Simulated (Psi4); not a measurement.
**C2H2O: geometry relaxation (part 2 of 4)**

C2H2O; r2SCAN/aug-cc-pVDZ, RKS (Psi4 1.11). The geometry comes from this level: PBE0-D4/def2-TZVP.

Geometry of the input (Å):
```
C  -0.3618  0.2790  -0.2707
C  0.5353  -0.4298  0.3625
O  1.3290  -1.0570  0.9227
H  -1.2041  -0.2173  -0.7291
H  -0.2485  1.3514  -0.3268
```

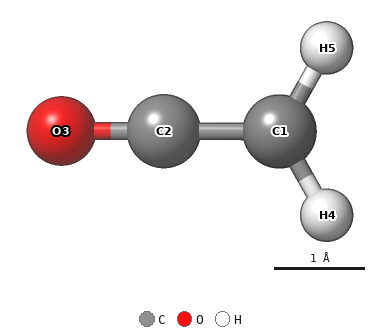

Figure 1. The structure as given in the input (ball-and-stick view, seen on its broad side; atoms are numbered from 1 in the order of the input).

### The program's output, continued
```
  Rotational constants: A =      9.33790  B =      0.34018  C =      0.32822 [cm^-1]
  Rotational constants: A = 279943.22496  B =  10198.30747  C =   9839.84285 [MHz]
  Nuclear repulsion =   58.278539532668255

  Charge       = 0
  Multiplicity = 1
  Electrons    = 22
  Nalpha       = 11
  Nbeta        = 11

  ==> Algorithm <==

  SCF Algorithm Type is DF.
  DIIS enabled.
  MOM disabled.
  Fractional occupation disabled.
  Guess Type is READ.
  Energy threshold   = 1.00e-08
  Density threshold  = 1.00e-08
  Integral threshold = 1.00e-12

   => Molecular Quadrature <=

    Radial Scheme          =       TREUTLER
    Pruning Scheme         =           NONE
    Nuclear Scheme         =       TREUTLER

    Blocking Scheme        =         OCTREE
    BS radius alpha        =              1
    Pruning alpha          =              1
    Radial Points          =             75
    Spherical Points       =            302
    Total Points           =         110055
    Total Blocks           =            880
    Max Points             =            256
    Max Functions          =             87
    Weights Tolerance      =       1.00E-15

   => Loading Basis Set <=

    Name: AUG-CC-PVDZ
    Role: ORBITAL
    Keyword: BASIS

  Reading orbitals from file s0/output.default.2183.180.npy, no projection.

   => Auxiliary Basis Set <=

  Basis Set: (AUG-CC-PVDZ AUX)
    Blend: AUG-CC-PVDZ-JKFIT
    Number of shells: 108
    Number of basis functions: 322
    Number of Cartesian functions: 373
    Spherical Harmonics?: true
    Max angular momentum: 3

  Cached 100.0% of DFT collocation blocks in 0.657 [GiB].

  Minimum eigenvalue in the overlap matrix is 8.5011050145E-05.
  Reciprocal condition number of the overlap matrix is 1.0788467408E-05.
    Using symmetric orthogonalization.

  ==> Pre-Iterations <==

  SCF Guess: Orbitals guess was supplied from a previous computation.

   -------------------------------------------------------
    Irrep   Nso     Nmo     Nalpha   Nbeta   Ndocc  Nsocc
   -------------------------------------------------------
     A         87      87      11      11      11       0
   -------------------------------------------------------
    Total      87      87      11      11      11       0
   -------------------------------------------------------

  ==> Iterations <==

                           Total Energy        Delta E     RMS |[F,P]|

   @DF-RKS iter   0:  -152.52200456439209   -1.52522e+02   5.77925e-04
   @DF-RKS iter   1:  -152.53902118123560   -1.70166e-02   1.29284e-04 ADIIS/DIIS
   @DF-RKS iter   2:  -152.53892010654394    1.01075e-04   2.15046e-04 ADIIS/DIIS
   @DF-RKS iter   3:  -152.53908932612109   -1.69220e-04   5.01221e-05 DIIS
   @DF-RKS iter   4:  -152.53909616392241   -6.83780e-06   1.42115e-05 DIIS
   @DF-RKS iter   5:  -152.53909678484897   -6.20927e-07   6.33835e-06 DIIS
   @DF-RKS iter   6:  -152.53909694664230   -1.61793e-07   3.63320e-07 DIIS
   @DF-RKS iter   7:  -152.53909694716288   -5.20572e-10   3.53936e-08 DIIS
   @DF-RKS iter   8:  -152.53909694716822   -5.34328e-12   8.03520e-09 DIIS
  Energy and wave function converged.

  ==> Post-Iterations <==

   Electrons on quadrature grid:
      Ntotal   =   21.9999966847 ; deviation = -3.315e-06

    Final Occupation by Irrep:
              A
    DOCC [    11 ]
    NA   [    11 ]
    NB   [    11 ]

  @DF-RKS Final Energy:  -152.53909694716822

   => Energetics <=

    Nuclear Repulsion Energy =             58.2785395326682547
    One-Electron Energy =                -321.4599041107209700
    Two-Electron Energy =                 130.6502407071666596
    DFT Exchange-Correlation Energy =     -20.0079730762821910
    Empirical Dispersion Energy =           0.0000000000000000
    VV10 Nonlocal Energy =                  0.0000000000000000
    Total Energy =                       -152.5390969471682183

Computation Completed

Properties will be evaluated at   0.000000,   0.000000,   0.000000 [a0]

Properties computed using the SCF density matrix

 Multipole Moments:

 ------------------------------------------------------------------------------------
     Multipole            Electronic (a.u.)      Nuclear  (a.u.)        Total (a.u.)
 ------------------------------------------------------------------------------------

 L = 1.  Multiply by 2.5417464519 to convert [e a0] to [Debye]
 Dipole X            :          1.9490562           -2.3539715           -0.4049153
 Dipole Y            :         -1.5400737            1.8600242            0.3199505
 Dipole Z            :          1.3756689           -1.6614430           -0.2857740
 Magnitude           :                                                    0.5899081

 ------------------------------------------------------------------------------------

	total time  =          5 seconds =       0.08 minutes

         ------------------------------------------------------------
                                   SCF GRAD
         ------------------------------------------------------------

  ==> Geometry <==

    Molecular point group: c1
    Full point group: C1

    Geometry (in Angstrom), charge = 0, multiplicity = 1:

       Center              X                  Y                   Z               Mass
    ------------   -----------------  -----------------  -----------------  -----------------
         C           -0.890513748126     0.703646606653    -0.628546084327    12.000000000000
         C            0.014590918730    -0.011520013440     0.010302057663    12.000000000000
         O            0.815629260370    -0.644483852928     0.575685075544    15.994914619570
         H           -1.738533782932     0.204187051289    -1.090085271764     1.007825032230
         H           -0.776631396562     1.783206611955    -0.685128931001     1.007825032230

  Nuclear repulsion =   58.278539532668255

   => Molecular Quadrature <=

    Radial Scheme          =       TREUTLER
    Pruning Scheme         =           NONE
    Nuclear Scheme         =       TREUTLER

    Blocking Scheme        =         OCTREE
    BS radius alpha        =              1
    Pruning alpha          =              1
    Radial Points          =             75
    Spherical Points       =            302
    Total Points           =         110055
    Total Blocks           =            880
    Max Points             =            256
    Max Functions          =             87
    Weights Tolerance      =       1.00E-15

  -Total Gradient:
     Atom            X                  Y                   Z
    ------   -----------------  -----------------  -----------------
       1        0.000033635380    -0.000032414267     0.000023183010
       2        0.003499322931    -0.002758505943     0.002469983405
       3       -0.002317564388     0.001829121533    -0.001635842237
       4       -0.000110072078     0.000070739097    -0.000075444320
       5       -0.000094664580     0.000092462802    -0.000068539980

	total time  =          1 seconds =       0.02 minutes

    			-----------------------------------------

    			 OPTKING 3.0: for geometry optimizations

    			        with contributions from

    			-----------------------------------------

	                            ===> Fragment 1 <==

	 Z (Atomic Numbers)          Masses                          Geom
	       6.000000            12.000000         -1.68282709  1.32969938 -1.18777996
	       6.000000            12.000000          0.02757284 -0.02176967  0.01946807
	       8.000000            15.994915          1.54131592 -1.21789797  1.08788713
	       1.000000             1.007825         -3.28535271  0.38585761 -2.05996262
	       1.000000             1.007825         -1.46762064  3.36977212 -1.29470604

	 - Coordinate -           - BOHR/RAD -       - ANG/DEG -
	 R(1,2)           =         2.491864           1.318637
	 R(1,4)           =         2.054173           1.087022
	 R(1,5)           =         2.054177           1.087024
	 R(2,3)           =         2.205371           1.167032
	 L(1,2,3)         =         3.141570         179.998686
	 l(1,2,3)         =         3.141593         180.000000
	 B(2,1,4)         =         2.085163         119.471058
	 B(2,1,5)         =         2.085110         119.467975
	 B(4,1,5)         =         2.112912         121.060967

	        --- Internal Coordinate Step in ANG or DEG, aJ/ANG or AJ/DEG ---
	-------------------------------------------------------------------------------
	           Coordinate      Previous         Force          Change          New
	           ----------      --------        ------          ------        ------
	               R(1,2)       1.31864       -0.00931       -0.00078       1.31785
	               R(1,4)       1.08702       -0.00190       -0.00025       1.08677
	               R(1,5)       1.08702       -0.00190       -0.00025       1.08678
	               R(2,3)       1.16703        0.03023        0.00172       1.16875
	             L(1,2,3)     179.99869        0.00000        0.00101     179.99970
	             l(1,2,3)     180.00000        0.00000        0.00022     180.00022
	             B(2,1,4)     119.47106       -0.00002       -0.09813     119.37293
	             B(2,1,5)     119.46797       -0.00002       -0.09616     119.37181
	             B(4,1,5)     121.06097        0.00004        0.19429     121.25526
	-------------------------------------------------------------------------------

	                                 ==> Convergence Check <==

	Measures of convergence in internal coordinates in au.

	Criteria marked as inactive (o), active & met (*), and active & unmet ( ).

	----------------------------------------------------------------------------------------------
	   Step    Total Energy     Delta E     Max Force     RMS Force      Max Disp      RMS Disp
	----------------------------------------------------------------------------------------------
	  Convergence Criteria     1.00e-06 *    3.00e-04 *             o    1.20e-03 *             o
	----------------------------------------------------------------------------------------------
	     2    -152.53909695   -5.50e-04      3.67e-03      1.30e-03 o    3.39e-03      1.84e-03 o  ~
	----------------------------------------------------------------------------------------------

Next Geometry in Ang
	Fragment 1 (Ang)

	    C  -0.8910057414   0.7040417457  -0.6288929088
	    C   0.0135548194  -0.0107107643   0.0095694261
	    O   0.8157740014  -0.6445984447   0.5757885610
	    H  -1.7381882788   0.2030633715  -1.0897417909
	    H  -0.7755935492   1.7832404953  -0.6844964414

    Structure for next step:
    Molecular point group: c1
    Full point group: C1

    Geometry (in Angstrom), charge = 0, multiplicity = 1:

    C           -0.890657547715     0.703767494461    -0.628647384292
    C            0.013903013125    -0.010985015503     0.009814950631
    O            0.816122195131    -0.644872695914     0.576034085532
    H           -1.737840085106     0.202789120307    -1.089496266358
    H           -0.775245355503     1.782966244117    -0.684250916876

gradient() will perform analytic gradient computation.

  ==> Geometry <==

    Molecular point group: c1
    Full point group: C1

    Geometry (in Angstrom), charge = 0, multiplicity = 1:

       Center              X                  Y                   Z               Mass
    ------------   -----------------  -----------------  -----------------  -----------------
         C           -0.890657547715     0.703767494461    -0.628647384292    12.000000000000
         C            0.013903013125    -0.010985015503     0.009814950631    12.000000000000
         O            0.816122195131    -0.644872695914     0.576034085532    15.994914619570
         H           -1.737840085106     0.202789120307    -1.089496266358     1.007825032230
         H           -0.775245355503     1.782966244117    -0.684250916876     1.007825032230

  Running in c1 symmetry.

  Rotational constants: A =      9.32431  B =      0.34003  C =      0.32806 [cm^-1]
  Rotational constants: A = 279535.64799  B =  10193.72295  C =   9835.07106 [MHz]
  Nuclear repulsion =   58.255763066433325

  Charge       = 0
  Multiplicity = 1
  Electrons    = 22
  Nalpha       = 11
  Nbeta        = 11

   => Molecular Quadrature <=

    Radial Scheme          =       TREUTLER
    Pruning Scheme         =           NONE
    Nuclear Scheme         =       TREUTLER

    Blocking Scheme        =         OCTREE
    BS radius alpha        =              1
    Pruning alpha          =              1
    Radial Points          =             75
    Spherical Points       =            302
    Total Points           =         110057
    Total Blocks           =            877
    Max Points             =            255
    Max Functions          =             87
    Weights Tolerance      =       1.00E-15

   => Auxiliary Basis Set <=

  Basis Set: (AUG-CC-PVDZ AUX)
    Blend: AUG-CC-PVDZ-JKFIT
    Number of shells: 108
    Number of basis functions: 322
    Number of Cartesian functions: 373
    Spherical Harmonics?: true
    Max angular momentum: 3

  Cached 100.0% of DFT collocation blocks in 0.657 [GiB].

  Minimum eigenvalue in the overlap matrix is 8.5043231694E-05.
  Reciprocal condition number of the overlap matrix is 1.0791781531E-05.
    Using symmetric orthogonalization.

  ==> Iterations <==

                           Total Energy        Delta E     RMS |[F,P]|

   @DF-RKS iter   0:  -152.53712521610700   -1.52537e+02   9.44478e-05
   @DF-RKS iter   1:  -152.53909514109989   -1.96992e-03   5.46660e-05 DIIS
   @DF-RKS iter   2:  -152.53902543775098    6.97033e-05   1.48253e-04 ADIIS/DIIS
   @DF-RKS iter   3:  -152.53910655045843   -8.11127e-05   1.63190e-05 DIIS
   @DF-RKS iter   4:  -152.53910741601575   -8.65557e-07   4.78312e-06 DIIS
   @DF-RKS iter   5:  -152.53910748567480   -6.96591e-08   1.00164e-06 DIIS
   @DF-RKS iter   6:  -152.53910748968559   -4.01079e-09   1.71464e-07 DIIS
   @DF-RKS iter   7:  -152.53910748980493   -1.19343e-10   2.52806e-08 DIIS
   @DF-RKS iter   8:  -152.53910748980783   -2.89901e-12   1.35137e-09 DIIS
  Energy and wave function converged.

  ==> Post-Iterations <==

   Electrons on quadrature grid:
      Ntotal   =   21.9999966215 ; deviation = -3.379e-06

    Final Occupation by Irrep:
              A
    DOCC [    11 ]
    NA   [    11 ]
    NB   [    11 ]

  @DF-RKS Final Energy:  -152.53910748980783

   => Energetics <=

    Nuclear Repulsion Energy =             58.2557630664333246
    One-Electron Energy =                -321.4181918180411230
    Two-Electron Energy =                 130.6304429089150005
    DFT Exchange-Correlation Energy =     -20.0071216471150102
    Empirical Dispersion Energy =           0.0000000000000000
    VV10 Nonlocal Energy =                  0.0000000000000000
    Total Energy =                       -152.5391074898078330

Computation Completed

Properties will be evaluated at   0.000000,   0.000000,   0.000000 [a0]

Properties computed using the SCF density matrix

 Multipole Moments:

 ------------------------------------------------------------------------------------
     Multipole            Electronic (a.u.)      Nuclear  (a.u.)        Total (a.u.)
 ------------------------------------------------------------------------------------

 L = 1.  Multiply by 2.5417464519 to convert [e a0] to [Debye]
 Dipole X            :          1.9434235           -2.3520194           -0.4085959
 Dipole Y            :         -1.5356315            1.8584864            0.3228550
 Dipole Z            :          1.3716922           -1.6600660           -0.2883738
 Magnitude           :                                                    0.5952692

 ------------------------------------------------------------------------------------

	total time  =          5 seconds =       0.08 minutes

         ------------------------------------------------------------
                                   SCF GRAD
         ------------------------------------------------------------

  ==> Geometry <==

    Molecular point group: c1
    Full point group: C1

    Geometry (in Angstrom), charge = 0, multiplicity = 1:

       Center              X                  Y                   Z               Mass
    ------------   -----------------  -----------------  -----------------  -----------------
         C           -0.890657547715     0.703767494461    -0.628647384292    12.000000000000
         C            0.013903013125    -0.010985015503     0.009814950631    12.000000000000
         O            0.816122195131    -0.644872695914     0.576034085532    15.994914619570
         H           -1.737840085106     0.202789120307    -1.089496266358     1.007825032230
         H           -0.775245355503     1.782966244117    -0.684250916876     1.007825032230

  Nuclear repulsion =   58.255763066433317

   => Molecular Quadrature <=

    Radial Scheme          =       TREUTLER
    Pruning Scheme         =           NONE
    Nuclear Scheme         =       TREUTLER

    Blocking Scheme        =         OCTREE
    BS radius alpha        =              1
    Pruning alpha          =              1
    Radial Points          =             75
    Spherical Points       =            302
    Total Points           =         110057
    Total Blocks           =            877
    Max Points             =            255
    Max Functions          =             87
    Weights Tolerance      =       1.00E-15
```

Timing: the Psi4 run behind this (5 atoms in its input) took 29 s of wall time on one thread of Intel Xeon Platinum 8488C (Sapphire Rapids). The host was shared with other jobs, which can slow a run.
